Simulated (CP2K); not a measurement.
# SiN2H4 (Si(NH2)2): a chain of runs, part 2 of 3

CP2K 2026.2. The steps go on from the part before.

### 4 The doublet cation: a geometry optimisation at PM3 (run 3)

calc.inp reads:

```
&GLOBAL
  PROJECT_NAME calc
  RUN_TYPE GEO_OPT
  PRINT_LEVEL LOW
&END GLOBAL

&FORCE_EVAL
  METHOD QS
  &DFT
    CHARGE 1
    MULTIPLICITY 2
    LSD T
    &QS
      METHOD PM3
      EPS_DEFAULT 1.0E-10
      &SE
        &COULOMB
          CUTOFF [angstrom] 50
          RC_RANGE [angstrom] 0
        &END COULOMB
        &EXCHANGE
          CUTOFF [angstrom] 50
          RC_RANGE [angstrom] 0
        &END EXCHANGE
      &END SE
    &END QS
    &POISSON
      PERIODIC NONE
      POISSON_SOLVER ANALYTIC
    &END POISSON
    &SCF
      SCF_GUESS ATOMIC
      EPS_SCF 1.0E-06
      MAX_SCF 150
      ADDED_MOS 8
      &DIAGONALIZATION
        ALGORITHM STANDARD
      &END DIAGONALIZATION
      &MIXING
        METHOD DIRECT_P_MIXING
        ALPHA 0.4
      &END MIXING
    &END SCF
    &PRINT
      &MOMENTS
        PERIODIC F
        REFERENCE COM
        MAX_MOMENT 1
      &END MOMENTS
      &MULLIKEN OFF
      &END MULLIKEN
      &HIRSHFELD OFF
      &END HIRSHFELD
    &END PRINT
  &END DFT
  &SUBSYS
    &CELL
      ABC [angstrom] 12.6 9.6 9.4
      PERIODIC NONE
    &END CELL
    &COORD
      UNIT bohr
      Si    11.8224006    10.5117679     7.6444600
      N     14.3770458     8.9487017     8.9346459
      H     16.1486546     9.4159780     8.4942547
      H     14.3707247     7.5253978    10.1703567
      N      9.2352711     9.0407106     8.9773972
      H      7.4741711     9.5652796     8.5601041
      H      9.2109371     7.6124140    10.2071629
    &END COORD
    &TOPOLOGY
      &CENTER_COORDINATES
      &END CENTER_COORDINATES
    &END TOPOLOGY
  &END SUBSYS
&END FORCE_EVAL

&MOTION
  &GEO_OPT
    OPTIMIZER BFGS
    MAX_ITER 100
    MAX_FORCE 4.5E-04
    RMS_FORCE 3.0E-04
  &END GEO_OPT
  &PRINT
    &TRAJECTORY
      &EACH
        GEO_OPT 1
      &END EACH
    &END TRAJECTORY
    &FORCES ON
      &EACH
        GEO_OPT 1
      &END EACH
    &END FORCES
    &RESTART OFF
    &END RESTART
    &RESTART_HISTORY OFF
    &END RESTART_HISTORY
  &END PRINT
&END MOTION
```

Launch:

```console
$ OMP_NUM_THREADS=1 cp2k.psmp -i calc.inp -o calc.out
```

Standard output:

```text
CP2K| version string:                                       CP2K version 2026.2
 CP2K| Input file name                                                  calc.inp

 GLOBAL| Basis set file name                                           BASIS_SET
 GLOBAL| Potential file name                                           POTENTIAL
 GLOBAL| Coordinate file name                                      __STD_INPUT__
 GLOBAL| Method name                                                        CP2K
 GLOBAL| Project name                                                       calc
 GLOBAL| Run type                                                        GEO_OPT
 GLOBAL| FFT library                                                       FFTW3
 GLOBAL| Diagonalization library                                       ScaLAPACK
 GLOBAL| Global print level                                                  LOW
 GLOBAL| Total number of message passing processes                             1
 GLOBAL| Number of threads for this process                                    1
 GLOBAL| CPU model name                                                  UNKNOWN

 GENERATE|  Preliminary Number of Bonds generated:                             0
 GENERATE|  Achieved consistency in connectivity generation.

                                   2008 - 2015

 SEMIEMPIRICAL|                             Coulomb Integral cutoff/taper values
 SEMIEMPIRICAL| Cutoff [a.u.]                                             94.486
 SEMIEMPIRICAL| Taper  [a.u.]                                             94.486
 SEMIEMPIRICAL| Range  [a.u.]                                              0.000

 SEMIEMPIRICAL|                            Exchange Integral cutoff/taper values
 SEMIEMPIRICAL| Cutoff [a.u.]                                             94.486
 SEMIEMPIRICAL| Taper  [a.u.]                                             94.486
 SEMIEMPIRICAL| Range  [a.u.]                                              0.000

 *** WARNING in qs_environment.F:2210 :: More added MOs requested than     ***
 *** available. The full set of unoccupied MOs will be used. Use           ***
 *** 'ADDED_MOS -1' to always use all available MOs and to get rid of this ***
 *** warning.                                                              ***

 TOTAL NUMBERS AND MAXIMUM NUMBERS

  Total number of            - Atomic kinds:                                   3
                             - Atoms:                                          7
                             - Shell sets:                                    10
                             - Shells:                                        10
                             - Primitive Cartesian functions:                 60
                             - Cartesian basis functions:                     16
                             - Spherical basis functions:                     16

  Maximum angular momentum of the orbital basis functions:                     1

 SCF PARAMETERS         Density guess:                                    ATOMIC
                        --------------------------------------------------------
                        max_scf:                                             150
                        max_scf_history:                                       0
                        max_diis:                                              4
                        --------------------------------------------------------
                        eps_scf:                                        1.00E-06
                        eps_scf_history:                                0.00E+00
                        eps_diis:                                       1.00E-01
                        eps_eigval:                                     1.00E-05
                        --------------------------------------------------------
                        level_shift [a.u.]:                             0.000000
                        added MOs                                         7    8
                        --------------------------------------------------------
                        Mixing method:                           DIRECT_P_MIXING
                        --------------------------------------------------------
                        No outer SCF

 BFGS| Use rational function optimization for step estimation:                NO
 BFGS| Use model Hessian for initial guess:                                  YES
 BFGS| Restart Hessian:                                                       NO
 BFGS| Trust radius:                                                       0.472

 *******************************************************************************
 ***                     STARTING GEOMETRY OPTIMIZATION                      ***
 ***                                   BFGS                                  ***
 *******************************************************************************

 Extrapolation method: initial_guess

 Spin 1

 Number of electrons:                                                          9
 Number of occupied orbitals:                                                  9
 Number of molecular orbitals:                                                16

 Spin 2

 Number of electrons:                                                          8
 Number of occupied orbitals:                                                  8
 Number of molecular orbitals:                                                16

 Number of orbital functions:                                                 16
 Number of independent orbital functions:                                     16

[... 32 lines left out ...]
  Total energy [eV]:                                         -451.73296983186327
[... 6 lines left out ...]
 SE_DIPOLE| Moment [Debye]         -0.00607346      -0.56325639       0.48694081
[... 50 lines left out ...]
  *** SCF run converged in    12 steps ***
[... 12 lines left out ...]
 SE_DIPOLE| Moment [a.u.]          -0.00098818      -0.09488830       0.08201622
[... 18 lines left out ...]
 OPT| Convergence limit for maximum step size                       0.0030000000
[... 7 lines left out ...]
 OPT| Convergence limit for maximum gradient                        0.0004500000
[... 31 lines left out ...]
  Step     Update method      Time    Convergence         Total energy    Change
[... 24 lines left out ...]
 SE_DIPOLE| Dipole type                                             non-periodic
[... 9 lines left out ...]
 OPT| Total energy [hartree]                                      -16.6074378016
[... 14 lines left out ...]
 OPT| RMS step size is converged                                              NO
[... 7 lines left out ...]
 OPT| RMS gradient is converged                                               NO
[... 50 lines left out ...]
  Heat of formation [kcal/mol]:                               159.64229099266279
[... 4 lines left out ...]
 SE_DIPOLE| Derivative [a.u.]       0.00000000       0.00000000       0.00000000
[... 20 lines left out ...]
 OPT| Convergence limit for RMS step size                           0.0015000000
[... 7 lines left out ...]
 OPT| Convergence limit for RMS gradient                            0.0003000000
[... 50 lines left out ...]
  Total energy [eV]:                                         -451.95220522969265
[... 6 lines left out ...]
 SE_DIPOLE| Moment [Debye]         -0.00057957      -0.05095773       0.04392602
[... 18 lines left out ...]
 OPT| Maximum step size is converged                                          NO
[... 7 lines left out ...]
 OPT| Maximum gradient is converged                                           NO
[... 46 lines left out ...]
  *** SCF run converged in    13 steps ***
[... 12 lines left out ...]
 SE_DIPOLE| Moment [a.u.]          -0.00002702      -0.00145537       0.00121415
[... 18 lines left out ...]
 OPT| Convergence limit for maximum step size                       0.0030000000
[... 7 lines left out ...]
 OPT| Convergence limit for maximum gradient                        0.0004500000
[... 31 lines left out ...]
  Step     Update method      Time    Convergence         Total energy    Change
[... 25 lines left out ...]
 SE_DIPOLE| Dipole type                                             non-periodic
[... 9 lines left out ...]
 OPT| Total energy [hartree]                                      -16.6098156821
[... 14 lines left out ...]
 OPT| RMS step size is converged                                              NO
[... 7 lines left out ...]
 OPT| RMS gradient is converged                                               NO
[... 49 lines left out ...]
  Heat of formation [kcal/mol]:                               158.37533718721622
[... 4 lines left out ...]
 SE_DIPOLE| Derivative [a.u.]       0.00000000       0.00000000       0.00000000
[... 20 lines left out ...]
 OPT| Convergence limit for RMS step size                           0.0015000000
[... 7 lines left out ...]
 OPT| Convergence limit for RMS gradient                            0.0003000000
[... 45 lines left out ...]
  Total energy [eV]:                                         -451.97945584800362
[... 6 lines left out ...]
 SE_DIPOLE| Moment [Debye]          0.00000337       0.00011230      -0.00006759
[... 18 lines left out ...]
 OPT| Maximum step size is converged                                          NO
[... 7 lines left out ...]
 OPT| Maximum gradient is converged                                           NO
[... 41 lines left out ...]
  *** SCF run converged in     8 steps ***
[... 12 lines left out ...]
 SE_DIPOLE| Moment [a.u.]           0.00000643       0.00060665      -0.00051188
[... 18 lines left out ...]
 OPT| Convergence limit for maximum step size                       0.0030000000
[... 7 lines left out ...]
 OPT| Convergence limit for maximum gradient                        0.0004500000
[... 31 lines left out ...]
  Step     Update method      Time    Convergence         Total energy    Change
[... 11 lines left out ...]
  *** SCF run converged in     9 steps ***

  Core-core repulsion energy [eV]:                            735.93727714280647
  Core Hamiltonian energy [eV]:                              -690.15430571330637
  Two-electron integral energy [eV]:                         -995.52496564522721
  Electronic energy [eV]:                                   -1187.91678853591998

  Total energy [eV]:                                         -451.97951139311357

  Atomic reference energy [eV]:                               458.84699618802733
  Heat of formation [kcal/mol]:                               158.36797414541275

 SE_DIPOLE| Dipole type                                             non-periodic
 SE_DIPOLE| Moment [a.u.]           0.00001623       0.00149613      -0.00128096
 SE_DIPOLE| Moment [Debye]          0.00004124       0.00380280      -0.00325587
 SE_DIPOLE| Derivative [a.u.]       0.00000000       0.00000000       0.00000000

 ENERGY| Total FORCE_EVAL ( QS ) energy [hartree]            -16.609942139499257

 OPT| **************************************************************************
 OPT| Step number                                                             10
 OPT| Optimization method                                                   BFGS
 OPT| Total energy [hartree]                                      -16.6099421395
 OPT| Effective energy change [hartree]                            -0.0000003859
 OPT| Predicted energy change [hartree]                            -0.0000003443
 OPT| Scaling factor                                                0.0000000000
 OPT| Step size                                                     0.0021388552
 OPT| Trust radius                                                  0.4724315332
 OPT| Decrease in energy                                                     YES
 OPT| Used time [s]                                                        0.033
 OPT|
 OPT| Maximum step size                                             0.0021388552
 OPT| Convergence limit for maximum step size                       0.0030000000
 OPT| Maximum step size is converged                                         YES
 OPT|
 OPT| RMS step size                                                 0.0009809752
 OPT| Convergence limit for RMS step size                           0.0015000000
 OPT| RMS step size is converged                                             YES
 OPT|
 OPT| Maximum gradient                                              0.0000522198
 OPT| Convergence limit for maximum gradient                        0.0004500000
 OPT| Maximum gradient is converged                                          YES
 OPT|
 OPT| RMS gradient                                                  0.0000211803
 OPT| Convergence limit for RMS gradient                            0.0003000000
 OPT| RMS gradient is converged                                              YES
 OPT| **************************************************************************
 OPT| Estimated peak process memory after this step [MiB]                    139

 *******************************************************************************
 ***                    GEOMETRY OPTIMIZATION COMPLETED                      ***
 *******************************************************************************

 write_final_structure: Optimization converged, writing XYZ file gladly:
  calc-FINAL-1_10.xyz

 write_final_structure: Optimization converged, writing CIF file gladly:
  calc-FINAL-1_10.cif

 write_final_structure: Done!

                    Reevaluating energy at the minimum

 Extrapolation method: ASPC

 Spin 1

 Number of electrons:                                                          9
 Number of occupied orbitals:                                                  9
 Number of molecular orbitals:                                                16

 Spin 2

 Number of electrons:                                                          8
 Number of occupied orbitals:                                                  8
 Number of molecular orbitals:                                                16

 Number of orbital functions:                                                 16
 Number of independent orbital functions:                                     16

 SCF WAVEFUNCTION OPTIMIZATION

  Step     Update method      Time    Convergence         Total energy    Change
  ------------------------------------------------------------------------------
     1 P_Mix/Diag. 0.40E+00    0.0     0.00000054       -16.6099421395 -1.66E+01

  *** SCF run converged in     1 steps ***

  Core-core repulsion energy [eV]:                            735.93727714280647
  Core Hamiltonian energy [eV]:                              -690.15430742338810
  Two-electron integral energy [eV]:                         -995.52496222504499
  Electronic energy [eV]:                                   -1187.91678853591065

  Total energy [eV]:                                         -451.97951139310419

  Atomic reference energy [eV]:                               458.84699618802733
  Heat of formation [kcal/mol]:                               158.36797414562898

 SE_DIPOLE| Dipole type                                             non-periodic
 SE_DIPOLE| Moment [a.u.]           0.00001623       0.00149612      -0.00128095
 SE_DIPOLE| Moment [Debye]          0.00004124       0.00380276      -0.00325584
 SE_DIPOLE| Derivative [a.u.]       0.00000000       0.00000000       0.00000000

 ENERGY| Total FORCE_EVAL ( QS ) energy [hartree]            -16.609942139499257

 MEMORY| Estimated peak process memory [MiB]                                 139

 -------------------------------------------------------------------------------
 -                                                                             -
 -                                T I M I N G                                  -
 -                                                                             -
 -------------------------------------------------------------------------------
 SUBROUTINE                       CALLS  ASD         SELF TIME        TOTAL TIME
                                MAXIMUM       AVERAGE  MAXIMUM  AVERAGE  MAXIMUM
 CP2K                                 1  1.0    0.003    0.003    0.453    0.453
 cp_geo_opt                           1  2.0    0.000    0.000    0.445    0.445
 geoopt_bfgs                          1  3.0    0.002    0.002    0.445    0.445
 cp_eval_at                          12  4.0    0.002    0.002    0.435    0.435
 qs_forces                           11  5.0    0.001    0.001    0.426    0.426
 qs_energies                         12  5.9    0.001    0.001    0.410    0.410
 scf_env_do_scf                      12  6.9    0.000    0.000    0.371    0.371
 scf_env_do_scf_inner_loop          126  8.0    0.007    0.007    0.371    0.371
 qs_scf_new_mos                     126  9.0    0.002    0.002    0.269    0.269
 calculate_dm_sparse                274 10.0    0.001    0.001    0.202    0.202
 cp_dbcsr_plus_fm_fm_t              274 11.0    0.003    0.003    0.200    0.200
 dbcsr_multiply_generic             274 12.0    0.009    0.009    0.151    0.151
 rebuild_ks_matrix                  137  9.8    0.000    0.000    0.086    0.086
 build_se_fock_matrix               137 10.8    0.002    0.002    0.085    0.085
 make_m2s                           548 13.0    0.005    0.005    0.081    0.081
 -------------------------------------------------------------------------------

 -------------------------------------------------------------------------------
```

It took 0.82 s on 1 thread of Arm Neoverse N1, shared host; peak memory 0.14 GiB.

Steps, from the record of the run:

```tsv
step	energy from the first frame kept (eV)	largest force (eV/Å)
1	0.0000	0.7275
2	-0.0364	0.2376
3	-0.0492	0.1756
4	-0.0772	0.6246
5	-0.0913	0.6751
6	-0.1011	0.3118
7	-0.1042	0.0474
8	-0.1044	0.0335
9	-0.1045	0.0194
10	-0.1045	0.0036
11	-0.1045	0.0036
```

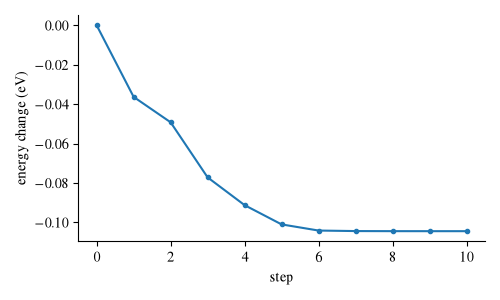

Energy along the run.

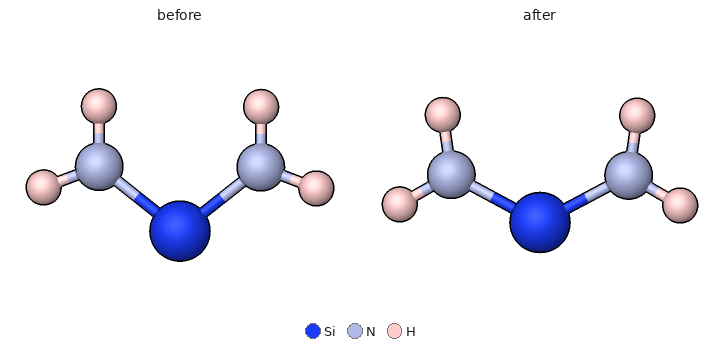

Before and after, at one scale.

After the run. Bond lengths: Si1–N2 1.686 Å, Si1–N5 1.686 Å, N2–H3 0.998 Å, N2–H4 0.999 Å, N5–H6 0.998 Å, N5–H7 0.999 Å. Angles: N2–Si1–N5 124.6°, Si1–N2–H3 122.7°, Si1–N2–H4 126.0°, Si1–N5–H6 122.7°, Si1–N5–H7 126.0°, H3–N2–H4 111.4°, H6–N5–H7 111.4°.

(Part 2 of 3 ends here.)
